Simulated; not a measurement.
# Photoemission of amorphous Si3N4, part 6 of 8

Aim: make a small model of amorphous Si3N4 and see how disorder spreads its core levels and valence spectrum.

DFT, PBEsol, plane-wave PAW, scalar-relativistic; PAW set soft_1.

So far. Step 5 (Dynamics at 300 K): Beyond half the shortest lattice vector, 3.9 Å, g(r) counts periodic images.

**7. Valence states**

The base run gives the projected DOS, from which the spectra are built.

File input.yaml:

```yaml
crystal:
  lattice:
    - [7.8404173681, 0.0, 0.0]
    - [0.0, 7.8404173681, 0.0]
    - [0.0, 0.0, 7.8404173681]
  atoms:
    - { symbol: Si, position: [0.6192917474, 1.0789447445, 0.8915400605] }
    - { symbol: Si, position: [0.1433628118, 0.8883507754, 0.8829648631] }
    - { symbol: Si, position: [0.411267921, 0.8400497662, 0.6665397526] }
    - { symbol: Si, position: [0.4419849208, 0.3519918383, 0.0586938357] }
    - { symbol: Si, position: [0.3987960075, 0.5672369323, 0.8282406768] }
    - { symbol: Si, position: [0.5108592977, 0.7614311581, 0.1312955011] }
    - { symbol: Si, position: [0.1026331491, 0.6744851174, 0.153920016] }
    - { symbol: Si, position: [0.9183505802, 1.0297928054, 0.708665885] }
    - { symbol: Si, position: [0.414821036, -0.0848291412, 0.3895129011] }
    - { symbol: Si, position: [0.1363387441, 1.384276933, 0.3328900651] }
    - { symbol: Si, position: [0.7452620189, 1.2418476706, 0.2637713396] }
    - { symbol: Si, position: [0.4103048106, 0.2226939862, 0.390764612] }
    - { symbol: Si, position: [0.9887552306, 0.4404734062, 1.0126810001] }
    - { symbol: Si, position: [0.218631761, 0.2604786358, -0.271865097] }
    - { symbol: Si, position: [0.6114213307, 0.5658766153, 0.4769039747] }
    - { symbol: Si, position: [0.8500903722, 0.4156139167, 0.7323972983] }
    - { symbol: Si, position: [0.8045945699, 0.7383373826, -0.0218869919] }
    - { symbol: Si, position: [0.9229520287, 0.6934354161, 0.4044038035] }
    - { symbol: "N", position: [0.7810723644, 1.1918800171, 0.7603099382] }
    - { symbol: "N", position: [-0.1840925361, 1.0443607509, 0.3629629444] }
    - { symbol: "N", position: [0.476343095, 0.0309317474, 0.7386830131] }
    - { symbol: "N", position: [0.2627981909, 0.7355266926, 0.7926792525] }
    - { symbol: "N", position: [0.2336292927, 1.292703926, 0.5117862569] }
    - { symbol: "N", position: [0.1767911058, 0.8792273707, 0.10426509] }
    - { symbol: "N", position: [0.1319646029, 0.6093512184, 0.364148742] }
    - { symbol: "N", position: [0.340133816, 0.88975938, 0.1803858572] }
    - { symbol: "N", position: [0.5937495091, 0.3560104783, 0.3927751104] }
    - { symbol: "N", position: [0.6145269151, 1.2111850876, 1.0810792354] }
    - { symbol: "N", position: [0.9292796928, 0.851907576, -0.1593190904] }
    - { symbol: "N", position: [0.7999786147, 0.5247637321, -0.0801109137] }
    - { symbol: "N", position: [0.6353206708, 0.8704746985, -0.009520831] }
    - { symbol: "N", position: [0.5724459461, 0.7441209448, 0.3442053941] }
    - { symbol: "N", position: [-0.1150111162, 0.7169990525, 0.1870731439] }
    - { symbol: "N", position: [-0.120774292, 0.9551159631, 0.4773547797] }
    - { symbol: "N", position: [0.4590653365, 0.5720776636, 0.0431713911] }
    - { symbol: "N", position: [0.1331410413, 1.0618665306, 0.7494663147] }
    - { symbol: "N", position: [0.2971495178, 0.2968452058, 0.2085990697] }
    - { symbol: "N", position: [0.5194184965, 0.6349732415, 0.6600262685] }
    - { symbol: "N", position: [0.0564405667, 0.3885357012, -0.1951572762] }
    - { symbol: "N", position: [0.9460973598, 0.3250793971, 0.21175914] }
    - { symbol: "N", position: [0.3820978399, 0.3470665373, -0.1559029868] }
    - { symbol: "N", position: [0.8286407282, 0.5445322386, 0.5399833198] }
kpoints:
  mp_grid: { grid: [2, 2, 2] }
scf:
  occupations: { method: fermi_dirac, width: 0.03 }
  n_extra_bands: 29
hamiltonian:
  xc: pbesol
  pseudopotentials: { kind: paw, paw: { folder: soft_1 }, xc_functional: pbe }
output:
  forces: true
  dos:
    projected:
      site_lists:
        Si: [0, 1, 2, 3, 4, 5, 6, 7, 8, 9, 10, 11, 12, 13, 14, 15, 16, 17]
        "N": [18, 19, 20, 21, 22, 23, 24, 25, 26, 27, 28, 29, 30, 31, 32, 33, 34, 35, 36, 37, 38, 39, 40, 41]
    de: 0.05
    e_range: [-30, 12]
    method: { smearing: { sigma: 0.15, scheme: gaussian } }
  write_density: true
  write_potential: true
  elf: true
  volumetric_format: npy
```

Launch:

```console
$ dft run input.yaml --threads 8 --pin off --max-ram 23552MiB --backend cpu --events-out ev --progress --plain --runs-dir out
```

Numbers of over 12 decimals in the logs are rounded to 6 here.

The log of the run:

```text
[...]
Crystal: 42 atoms, lattice volume = 481.967 Å³
Basis set: ecut = 420 eV, 9435 PW (Γ), exchange–correlation on 108×108×108 points (8 copies of the dense FFT grid, shifted against one another)
Bands: 125, of which v1, the nominal top of the filled ones, is band 96 counted from 1 (95 counted from 0)
Symmetry: 1 space group operations
[...]
k-points: 8
[...]
SCF iter   1: F=—  HF=-20327.579881 eV  |F-HF|=—  |Δ(HF+E_count)|=         —  Δρ=1.35e-1  dr2=1.01e2  ethr=3.10e-3  ⟨swp⟩=7.2  Hψ=5102  notcnv=0  defer=106
[...]
SCF iter  10: F=-20296.033180 eV  HF=-20296.033180 eV  |F-HF|=1.38e-8  |Δ(HF+E_count)|=   6.81e-7  Δρ=3.33e-6  dr2=6.43e-8  ethr=5.21e-11  ⟨swp⟩=22.8  Hψ=10873  notcnv=0
SCF 1 converged in 10 iterations: F = -20296.033180 eV  dr2 = 6.43e-8
[...]
SCF converged after 10 iterations
Free energy (F): -20296.033180 eV
[...]
Internal energy: -20296.033073 eV  (E = F + TS)
E sigma→0 (E₀):  -20296.033126 eV
Entropy (-TS):   -0.000108 eV (-0.003 meV/atom)
Fermi energy:    7.546480 eV
[...]
--- Forces (eV/Å), atoms counted from 1 ---
  atom   1  Si     0.00338077     0.00325026     0.00313501
  atom   2  Si     0.00170139    -0.00570454    -0.00149763
  atom   3  Si    -0.00294709    -0.01038675    -0.00156069
  atom   4  Si     0.00030589    -0.00345149    -0.00756186
  atom   5  Si     0.00124975    -0.00223491    -0.00072676
  atom   6  Si     0.00431480     0.00495075    -0.00424629
  atom   7  Si     0.00690636    -0.00366320     0.00146830
  atom   8  Si    -0.00287779     0.00294895     0.00086325
  atom   9  Si     0.00140951    -0.00446377    -0.00058463
  atom  10  Si    -0.00086776     0.00026561    -0.00020234
  atom  11  Si    -0.00310756    -0.00106584    -0.00153349
  atom  12  Si     0.00281370     0.00393413     0.00013389
  atom  13  Si    -0.00298329    -0.00193601     0.00099106
  atom  14  Si     0.00139004     0.00688602    -0.00194569
  atom  15  Si     0.00703117    -0.00525532     0.00186301
  atom  16  Si    -0.00345776     0.00103446    -0.00522508
  atom  17  Si    -0.00848679     0.00137800     0.00157940
  atom  18  Si    -0.00111427    -0.00850227     0.00553743
  atom  19  N      0.00252436    -0.00085622     0.00009942
  atom  20  N      0.00157411    -0.00069327     0.00448409
  atom  21  N      0.00547527     0.00073646    -0.00644716
  atom  22  N     -0.00136005     0.00189989    -0.00385840
  atom  23  N     -0.00643821    -0.00198202     0.01369603
  atom  24  N      0.00501290     0.00260658    -0.00396394
  atom  25  N      0.00027801     0.00298042     0.00193135
  atom  26  N     -0.00414437     0.00136149     0.00457896
  atom  27  N     -0.00369475    -0.00021316    -0.00049813
  atom  28  N     -0.00266983     0.00414202     0.00334985
  atom  29  N     -0.00060579     0.00076270    -0.00378069
  atom  30  N     -0.00911662     0.00894616     0.00850552
  atom  31  N      0.00142392    -0.00675773     0.00420689
  atom  32  N     -0.00088842     0.00622459    -0.00714072
  atom  33  N     -0.01113114     0.00500828     0.00015359
  atom  34  N      0.00290722    -0.00680697     0.00361045
  atom  35  N     -0.00123865    -0.00384603     0.00046541
  atom  36  N      0.00900288     0.01077757     0.00248886
  atom  37  N      0.00153109    -0.00112524    -0.00193883
  atom  38  N      0.00268279     0.00117954     0.00268507
  atom  39  N      0.00923121    -0.00410223    -0.00241855
  atom  40  N     -0.00054919     0.00229953     0.00184399
  atom  41  N     -0.00653079    -0.00295392    -0.00647272
  atom  42  N      0.00213278     0.00240603    -0.00607880
  max |Σ_I F_I| component: 6.98e-5 eV/Å
--- Band table (eV; the first three rows and the last of 8) ---
  k-point 0: bands = [... 92 lower, 6.8048, 6.9156, 7.0024, 7.2184, 7.8389, 9.7889, 9.9864, 10.2300, ... 25 higher]
  k-point 1: bands = [... 92 lower, 6.7264, 6.8653, 7.1211, 7.1476, 7.8088, 9.8843, 10.0224, 10.1735, ... 25 higher]
  k-point 2: bands = [... 92 lower, 6.6666, 6.8099, 7.0355, 7.1320, 7.8276, 9.9001, 10.1862, 10.2643, ... 25 higher]
  k-point 7: bands = [... 92 lower, 6.6184, 6.7895, 7.0457, 7.2424, 7.8507, 9.8867, 10.0699, 10.3227, ... 25 higher]
```

It took 14 s on 8 threads of Arm Neoverse N1, shared host; peak memory 2.4 GiB.

A gap read on the k-mesh alone can miss the band edges.

Numbers from this step:

* gap on the k-mesh: 0.4803 eV
* zero of energy: valence-band maximum
* share of occupied states in no projected shell: 0.0131 of the occupied states in the window

The DOS has structure finer than the step of the table below, so its rows give means over 2 eV, whole bins alone (the curve runs from -23.3 to 6.19 eV). Peaks (eV: height): total -5.2: 19.5, -4.0: 20.1, -2.2: 21.5, 5.0: 17.2; N 2p -4.0: 15.0, -2.2: 17.7, -0.8: 13.3, 0.5: 5.92; Si 3p 2.7: 5.12, 3.6: 5.03, 5.0: 7.88, 5.6: 7.77; Si 3s -17.7: 3.02, -16.9: 2.46, -9.7: 2.33, -9.1: 2.85; N 2s -21.3: 4.88, -16.9: 4.98, -15.7: 7.55, -14.8: 11.3.

Table of DOS by E, zero at the valence-band maximum; means over each step; values in states/eV/cell:

| E (eV) | total | N 2p | Si 3p | Si 3s | N 2s |
| --- | --- | --- | --- | --- | --- |
| -22 | 0.998 | 0.212 | 0.0583 | 0.0260 | 0.691 |
| -20 | 1.00 | 0.0953 | 0.144 | 0.142 | 0.610 |
| -18 | 4.23 | 0.190 | 0.760 | 1.29 | 1.93 |
| -16 | 9.64 | 0.382 | 2.43 | 1.39 | 5.35 |
| -14 | 7.12 | 0.286 | 1.81 | 0.301 | 4.66 |
| -12 | 1.02 | 0.301 | 0.141 | 0.0911 | 0.477 |
| -10 | 5.15 | 2.83 | 0.564 | 1.40 | 0.312 |
| -8 | 11.1 | 6.37 | 1.97 | 1.86 | 0.756 |
| -6 | 16.0 | 10.8 | 3.57 | 0.794 | 0.699 |
| -4 | 17.0 | 12.7 | 3.05 | 0.432 | 0.534 |
| -2 | 16.4 | 13.6 | 1.58 | 0.300 | 0.435 |
| 0 | 7.43 | 5.96 | 0.823 | 0.216 | 0.177 |
| 2 | 2.65 | 0.443 | 1.20 | 0.350 | 0.422 |
| 4 | 10.9 | 1.72 | 4.95 | 1.42 | 1.38 |

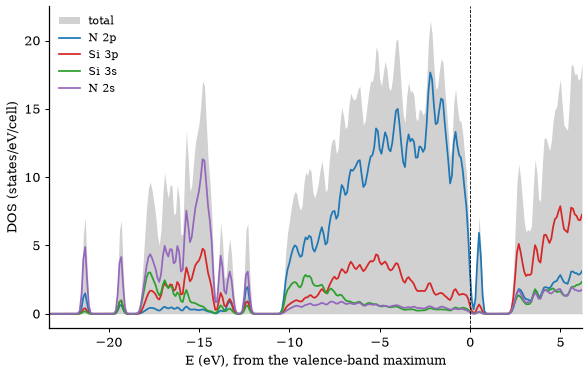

DOS against E.

Sums over each group's atoms; a table of it gives point samples, which can step over narrow peaks. Table of DOS of the group by E, zero at the valence-band maximum; values in states/eV:

| E (eV) | N: N 2p | Si: Si 3p | Si: Si 3s | N: N 2s |
| --- | --- | --- | --- | --- |
| -20.0 | 0 | 2.1e-5 | 2.3e-5 | 9.2e-5 |
| -17.5 | 0.386 | 1.54 | 2.38 | 3.64 |
| -15.0 | 0.281 | 4.02 | 0.630 | 9.24 |
| -12.5 | 1.05 | 0.482 | 0.322 | 1.63 |
| -10.0 | 3.76 | 0.693 | 1.94 | 0.361 |
| -7.5 | 7.26 | 2.59 | 1.55 | 0.804 |
| -5.0 | 12.5 | 3.93 | 0.585 | 0.593 |
| -2.5 | 12.8 | 1.75 | 0.276 | 0.424 |
| 0.0 | 3.26 | 0.636 | 0.173 | 0.111 |
| 2.5 | 1.03 | 3.01 | 0.917 | 1.10 |
| 5.0 | 2.66 | 7.38 | 1.57 | 1.70 |

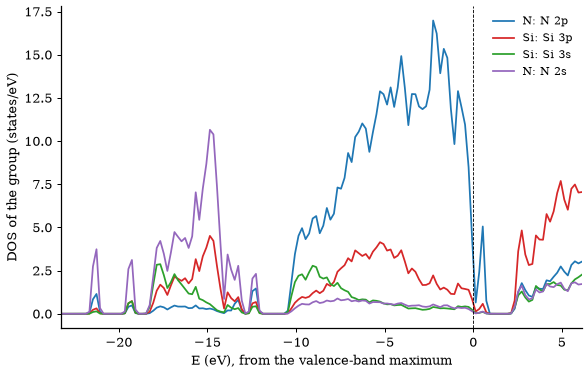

DOS of the group against E.

Simulated valence spectra by photon energy, shown to 13 eV, since a deeper line would dwarf them at some energies; the 100 % can be that line's tail at the edge; this run's widths, added to any smearing of the DOS itself: Gaussian 0.3 eV, Lorentzian 0.1 eV plus 0.05 an eV of depth. The intensity by binding energy, zero at the valence-band maximum; values in % of the maximum within 13 eV:

| binding energy (eV) | 21.2 eV | 100 eV | 600 eV | 1486.7 eV | 8047.8 eV |
| --- | --- | --- | --- | --- | --- |
| 0 | 26.3 | 27.2 | 27.1 | 20.4 | 12.6 |
| 2 | 97.9 | 97.6 | 85.1 | 57.4 | 29.3 |
| 4 | 86.0 | 91.2 | 94.2 | 69.0 | 38.1 |
| 6 | 66.9 | 76.0 | 95.0 | 79.1 | 53.2 |
| 8 | 39.5 | 50.4 | 88.9 | 93.7 | 85.7 |
| 10 | 20.4 | 27.5 | 56.7 | 66.0 | 66.8 |
| 12 | - | 12.0 | 35.5 | 37.3 | 28.2 |

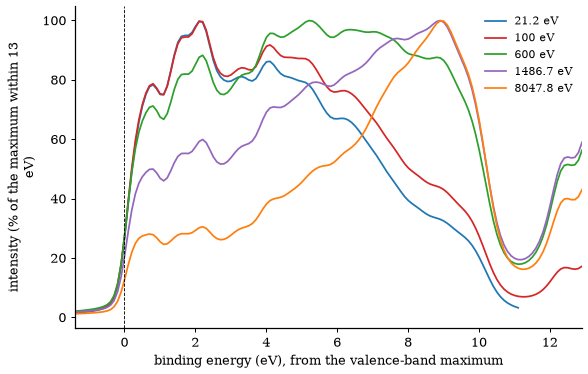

Intensity, plotted against binding energy.

Maxima picked by a test of local sharpness, so broad peaks and shoulders can be missing; peaks within 0.45 eV of a curve's cut are left out. Valence peaks, by row:

| photon energy (eV) | binding energy (eV) | height (% of the maximum within 13 eV) | main shell | its share (%) |
| --- | --- | --- | --- | --- |
| 21.2 | 4.082 | 86.36 | N 2p | 98.67 |
| 21.2 | 3.282 | 81.11 | N 2p | 98.97 |
| 21.2 | 2.132 | 100 | N 2p | 99.32 |
| 21.2 | 0.782 | 78.45 | N 2p | 99.24 |
| 100 | 21.28 | 9.348 | N 2s | 77.55 |
| 100 | 14.93 | 63.53 | N 2s | 83.17 |
| 100 | 12.43 | 16.82 | N 2s | 63.96 |
| 100 | 6.182 | 76.39 | N 2p | 78.31 |
| 100 | 4.082 | 91.83 | N 2p | 84.36 |
| 100 | 3.332 | 84.1 | N 2p | 86.69 |
| 100 | 2.132 | 100 | N 2p | 90.28 |
| 100 | 0.782 | 78.8 | N 2p | 89.82 |
| 600 | 21.28 | 30.82 | N 2s | 88.6 |
| 600 | 14.93 | 231.3 | N 2s | 86.04 |
| 600 | 12.48 | 51.55 | N 2s | 79.05 |
| 600 | 8.832 | 87.6 | Si 3s | 45.79 |
| 600 | 6.332 | 96.91 | N 2p | 35.97 |
| 600 | 5.232 | 100 | N 2p | 41.04 |
| 600 | 4.132 | 95.8 | N 2p | 47.46 |
| 600 | 2.182 | 88.42 | N 2p | 60.02 |
| 600 | 0.782 | 71.32 | N 2p | 58.45 |
| 1487 | 21.28 | 32.27 | N 2s | 88.3 |
| 1487 | 14.93 | 241.4 | N 2s | 86.03 |
| 1487 | 12.48 | 54.07 | N 2s | 78.64 |
| 1487 | 8.882 | 100 | Si 3s | 63.93 |
| 1487 | 7.682 | 93.96 | Si 3s | 50.01 |
| 1487 | 5.382 | 79.25 | N 2s | 27.62 |
| 1487 | 2.182 | 59.95 | N 2p | 39.13 |
| 1487 | 0.782 | 50.1 | N 2p | 36.78 |
| 8048 | 21.28 | 23.1 | N 2s | 83.83 |
| 8048 | 14.98 | 170.3 | N 2s | 82.46 |
| 8048 | 12.48 | 40.06 | N 2s | 72.13 |
| 8048 | 8.932 | 100 | Si 3s | 82.38 |
| 8048 | 2.182 | 30.54 | Si 3s | 46.14 |
| 8048 | 0.732 | 28.1 | Si 3s | 55.79 |

Shapes are the site's partial DOS without matrix elements, which overweights lines from ligand s bands. The intensity by emission energy less the core level's binding energy, zero at the valence-band maximum; read off at these points; 7 of 9 lines; values in % of the unpolarised maximum:

| emission energy less the core level's binding energy (eV) | Si K-beta | Si K-beta, E along x | Si K-beta, E along y | Si K-beta, E along z | Si L2,3 | N K | N K, E along x |
| --- | --- | --- | --- | --- | --- | --- | --- |
| -22.0 | 3.00 | 2.26 | 3.36 | 3.38 | 2.42 | 0.901 | 0.601 |
| -20.0 | 6.80 | 5.80 | 6.80 | 7.79 | 7.82 | 0.879 | 1.18 |
| -18.0 | 24.6 | 22.5 | 23.6 | 27.7 | 57.5 | 1.63 | 2.17 |
| -16.0 | 56.1 | 54.3 | 55.7 | 58.2 | 53.8 | 2.55 | 3.16 |
| -15.1 | 70.0 | 70.1 | 66.9 | 72.9 | 33.2 | 2.32 | 2.62 |
| -15.0 | 70.2 | 70.8 | 66.7 | 73.2 | 30.8 | 2.28 | 2.55 |
| -14.9 | 69.8 | 70.8 | 65.7 | 72.8 | 28.4 | 2.24 | 2.49 |
| -14.0 | 41.6 | 43.7 | 40.0 | 41.1 | 16.3 | 2.12 | 2.39 |
| -12.0 | 12.6 | 9.46 | 14.8 | 13.4 | 9.20 | 3.69 | 2.71 |
| -10.0 | 21.1 | 15.6 | 22.9 | 24.7 | 66.8 | 20.0 | 17.1 |
| -8.0 | 53.3 | 43.5 | 59.1 | 57.2 | 76.5 | 38.4 | 35.1 |
| -6.0 | 91.7 | 91.2 | 95.9 | 87.9 | 36.1 | 65.5 | 73.0 |
| -5.3 | 99.6 | 101 | 107 | 90.8 | 32.1 | 75.6 | 72.4 |
| -5.2 | 100.0 | 102 | 107 | 90.7 | 30.9 | 77.1 | 73.0 |
| -5.0 | 99.2 | 103 | 106 | 89.1 | 28.1 | 78.0 | 73.4 |
| -4.0 | 85.8 | 92.7 | 85.7 | 79.0 | 22.0 | 85.2 | 79.2 |
| -2.0 | 49.3 | 44.6 | 53.2 | 50.1 | 16.1 | 96.9 | 99.4 |
| 0.0 | 21.8 | 18.7 | 25.5 | 21.1 | 8.40 | 25.4 | 22.0 |

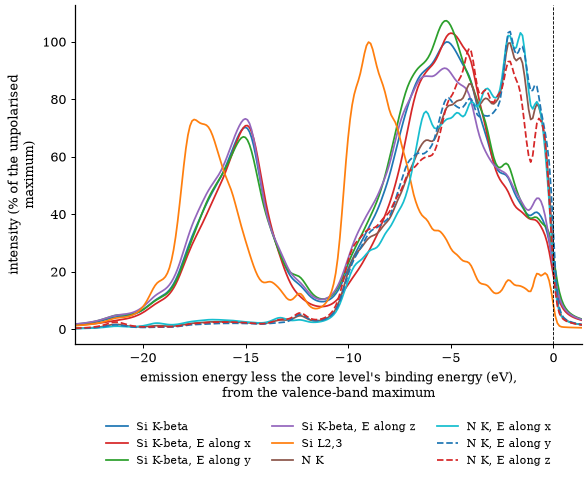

Intensity, plotted against emission energy less the core level's binding energy.

Sums over each group's atoms; left-over states aren't shared out by site. Site centres, by row:

| group | element | shell | occupied states | centre of occupied part (eV) | centre up to the window's top (eV) |
| --- | --- | --- | --- | --- | --- |
| Si | Si | 3s | 16.45 | -10.92 | -6.87 |
| Si | Si | 3p | 33.62 | -8.449 | -3.428 |
| N | N | 2s | 33.21 | -14.13 | -11.41 |
| N | N | 2p | 105.8 | -4.651 | -3.951 |

Shapes are the site's partial DOS without matrix elements, which overweights lines from ligand s bands. Emission peaks, by row, the first 40 of 41 rows:

| line | energy (eV) | height (%) |
| --- | --- | --- |
| Si K-beta | -15.03 | 70.25 |
| Si K-beta | -5.182 | 100 |
| Si K-beta | -0.832 | 40.76 |
| Si K-beta, E along x | -14.93 | 70.94 |
| Si K-beta, E along x | -4.982 | 103 |
| Si K-beta, E along y | -15.08 | 66.97 |
| Si K-beta, E along y | -5.232 | 107.4 |
| Si K-beta, E along y | -2.282 | 57.71 |
| Si K-beta, E along y | -0.882 | 39.05 |
| Si K-beta, E along z | -14.98 | 73.22 |
| Si K-beta, E along z | -5.282 | 90.85 |
| Si K-beta, E along z | -0.782 | 45.7 |
| Si L2,3 | -17.48 | 72.99 |
| Si L2,3 | -12.38 | 12.46 |
| Si L2,3 | -8.982 | 100 |
| Si L2,3 | -2.182 | 17.19 |
| Si L2,3 | -0.782 | 19.53 |
| Si L2,3 | -0.382 | 19.57 |
| N K | -6.132 | 65.84 |
| N K | -4.082 | 85.56 |
| N K | -3.282 | 80.38 |
| N K | -2.132 | 100 |
| N K | -1.632 | 94.59 |
| N K | -0.782 | 78.52 |
| N K, E along x | -6.232 | 75.82 |
| N K, E along x | -4.682 | 75.4 |
| N K, E along x | -3.982 | 79.27 |
| N K, E along x | -3.232 | 83.84 |
| N K, E along x | -2.182 | 102.6 |
| N K, E along x | -1.582 | 103.4 |
| N K, E along x | -0.832 | 79.18 |
| N K, E along y | -5.132 | 80.63 |
| N K, E along y | -4.082 | 80.34 |
| N K, E along y | -2.132 | 104 |
| N K, E along y | -1.532 | 98.63 |
| N K, E along y | -0.882 | 85.32 |
| N K, E along z | -12.33 | 5.693 |
| N K, E along z | -4.082 | 97.77 |
| N K, E along z | -3.332 | 83.29 |
| N K, E along z | -2.132 | 93.47 |

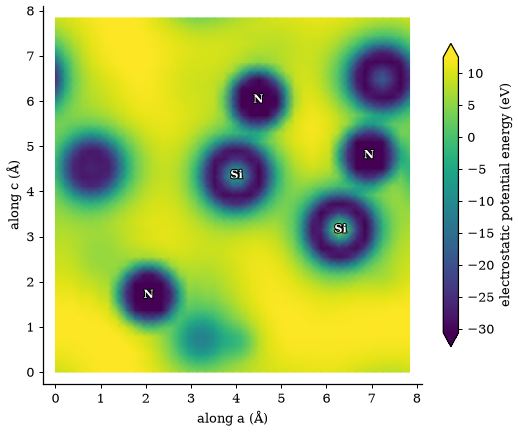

Electrostatic potential energy in the ac plane at fractional y = 0.736, with atoms of Si and N within 0.2 Å of it. With pseudopotentials it is smooth inside the atoms' cores, unlike the true potential. The map starts off the cell's origin, so that atoms lie inside it.

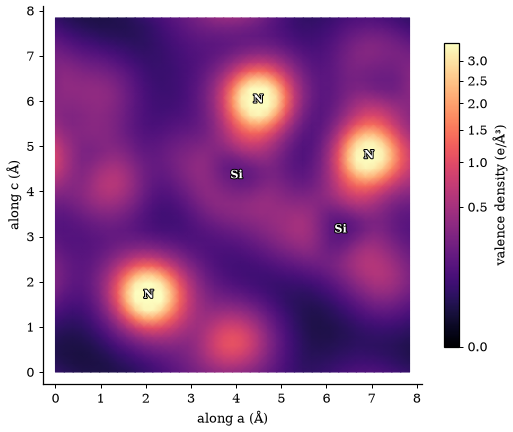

Valence density in the ac plane at fractional y = 0.736, with atoms of Si and N within 0.2 Å of it. It is the smooth field of the valence electrons, not physical close to the nuclei. The map starts off the cell's origin, so that atoms lie inside it. The colour scale is stretched toward low values.

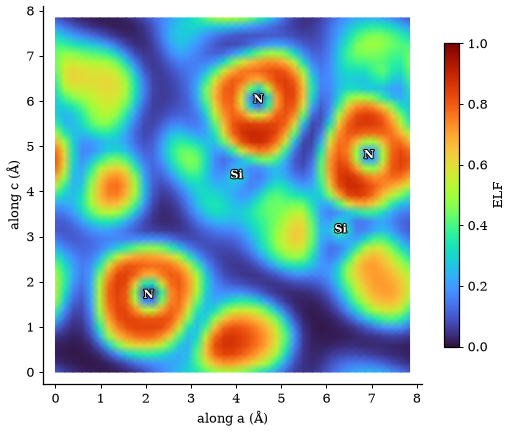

ELF in the ac plane at fractional y = 0.736, with atoms of Si and N within 0.2 Å of it. It is the smooth field of the valence electrons, not physical close to the nuclei. The map starts off the cell's origin, so that atoms lie inside it.

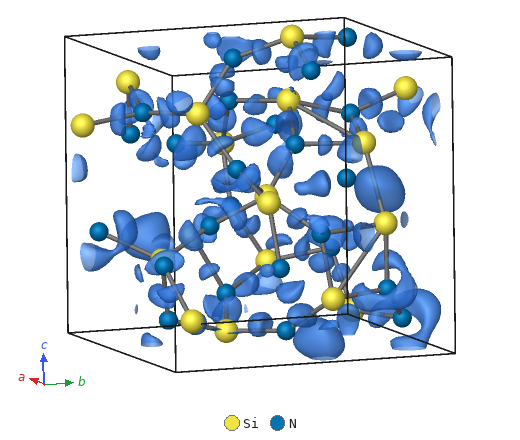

Surface of ELF = 0.85. Bonds to atoms that aren't drawn are left out.

The spectra weight each projected shell by its atomic cross section (Dirac–Hartree–Slater) and angular factor, for unpolarised light with the analyser at 54.7° from the beam. Broadening, on top of any smearing of the DOS itself: a Gaussian of 0.3 eV and a Lorentzian of 0.1 eV plus 0.05 times the binding energy (full widths), Fermi edge at 20 K. Curves are cut 10 eV under the photon energy, above any shell that the free atom's threshold puts out of reach, or at the lower edge of the window: 11.2 eV at 21.2 eV, 23.3 eV at 100 eV, 23.3 eV at 600 eV, 23.3 eV at 1486.7 eV and 23.3 eV at 8047.8 eV. Dipole terms alone, which is rough above 3 keV; no background, satellites or final-state effects.

(Part 6 of 8 ends here.)

[Logs are printed without paths, hosts, clocks, repeated set-up lines and the standing remarks that a program may print on its own settings, such as how far it seeks lower states.]

[Hosts, paths, dates, database ids (printed as entryN), source tags and the programs' standing remarks are cut or masked in the printed files.]

[Maps of the electrostatic potential energy from the program leave out the sawtooth potential of an applied field or a dipole correction, so their vacuum need not be flat; work functions include it.]
